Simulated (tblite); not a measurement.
Energy and gradient calculation, with input and output: SiHClOF2

SiHClOF2, computed with GFN1-xTB, R-SCC (tblite 0.8.0).

The geometry comes from this level: GFN2-xTB.

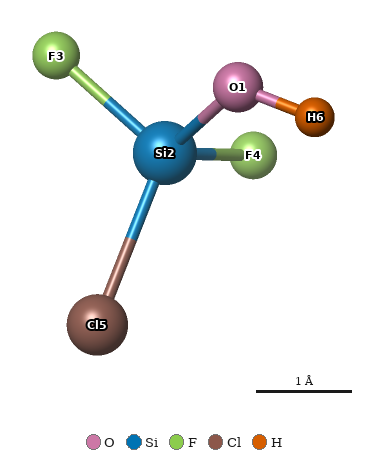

**Figure 1.** The input geometry (ball-and-stick view, seen at a tilt; atoms are numbered from 1 in the order of the input). Bond lengths as drawn: Cl–Si 1.98 Å, F–Si 1.58 to 1.59 Å, H–O 0.95 Å and O–Si 1.60 Å.

## Input file (script.py)
```python
import json
import numpy as np
from tblite.interface import Calculator

symbols = ["O", "Si", "F", "F", "Cl", "H"]
numbers = np.array([8, 14, 9, 9, 17, 1])
positions = np.array([  # bohr
    [-1.497381, 0.196796, 1.888195],
    [0.577198, -0.153465, -0.279528],
    [2.945063, -1.301908, 1.142226],
    [-0.261519, -2.343884, -2.171843],
    [1.449590, 2.925050, -2.200964],
    [-3.212950, 0.677429, 1.621914],
])

calculator = Calculator("GFN1-xTB", numbers, positions, charge=0, uhf=0)
calculator.set("verbosity", 0)
calculator.set("accuracy", 0.1)
res = calculator.singlepoint()

print(f"E(total): {res.get('energy') * 2625.4996:.8f} kJ/mol")
eps = np.atleast_2d(res.get("orbital-energies")) * 27.211386
occ = np.atleast_2d(res.get("orbital-occupations"))
filled = occ.sum(axis=0) if eps.shape[0] == 1 else occ[0]
homo = np.nonzero(filled > 0.5)[0].max()
print(f"HOMO {eps[0, homo]:.4f} eV")
if homo + 1 < eps.shape[1]:
    print(f"LUMO {eps[0, homo + 1]:.4f} eV, gap {eps[0, homo + 1] - eps[0, homo]:.4f} eV")
mu = res.get("dipole") * 2.541746
print(f"dipole: {np.linalg.norm(mu):.4f} D, components " + " ".join(f"{c:.4f}" for c in mu))
q = res.get("charges")
g = res.get("gradient")
print("atom     charge      dE/dx        dE/dy        dE/dz   (Eh/bohr)")
for i, s in enumerate(symbols):
    print(f"{s:<2}{i + 1:<3} {q[i]:9.4f} {g[i, 0]:12.7f} {g[i, 1]:12.7f} {g[i, 2]:12.7f}")
print(f"gradient norm {np.linalg.norm(g):.6f} Eh/bohr")
out = {k: np.asarray(res.get(k)).tolist() for k in ("energy", "gradient", "charges", "dipole", "orbital-energies", "orbital-occupations")}
out.update(symbols=symbols, positions=(positions * 0.529177210903).tolist())
json.dump(out, open("results.json", "w"))
```

Machine: 1 thread of Intel Xeon @ 2.70GHz, 189 GiB of memory available, shared host.

Launch command:
```bash
python script.py
```

## Output
```
E(total): -57524.49578548 kJ/mol
HOMO -12.9941 eV
LUMO -4.3978 eV, gap 8.5963 eV
dipole: 3.2220 D, components -2.7223 1.7175 -0.1442
atom     charge      dE/dx        dE/dy        dE/dz   (Eh/bohr)
O 1     -0.4831    0.0151614   -0.0053034    0.0016219
Si2      0.6253   -0.0121366    0.0183532   -0.0008865
F 3     -0.2227   -0.0012326   -0.0023151    0.0004303
F 4     -0.2433    0.0008387   -0.0012963    0.0017276
Cl5     -0.0467   -0.0035775   -0.0102345    0.0066550
H 6      0.3705    0.0009466    0.0007960   -0.0095482
gradient norm 0.031820 Eh/bohr
```

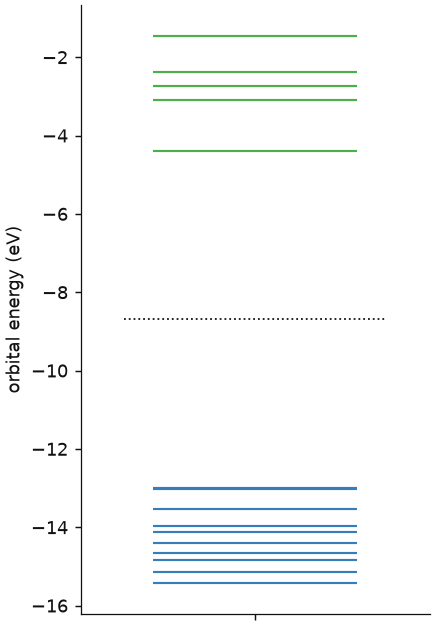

**Figure 2.** Orbital energies near the frontier; the dotted line parts filled from empty levels, and levels within 0.02 eV of each other stand side by side. Highest filled −12.99 eV, lowest empty −4.40 eV, 8.59 eV apart.

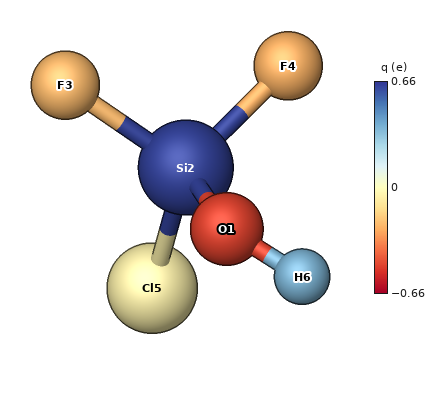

**Figure 3.** Mulliken charges, as the colour of each atom (ball-and-stick view, seen at a tilt; atoms are numbered from 1 in the order of the input). By element: O −0.48, Si +0.63, F −0.24 to −0.22, Cl −0.05 and H +0.37 e.

## Results in brief

```tsv
quantity	value
outcome	converged
total energy	−21.909924 hartree
basis functions	32
largest force	1.132 eV/Å
HOMO	−12.99 eV
LUMO	−4.40 eV
dipole moment	3.22 D
peak memory	0.067 GiB
```

Timing: the tblite run behind this (6 atoms in its input) took 0.25 s of wall time on one thread of Intel Xeon at 2.7 GHz. The machine was shared with other jobs, which can slow a run.
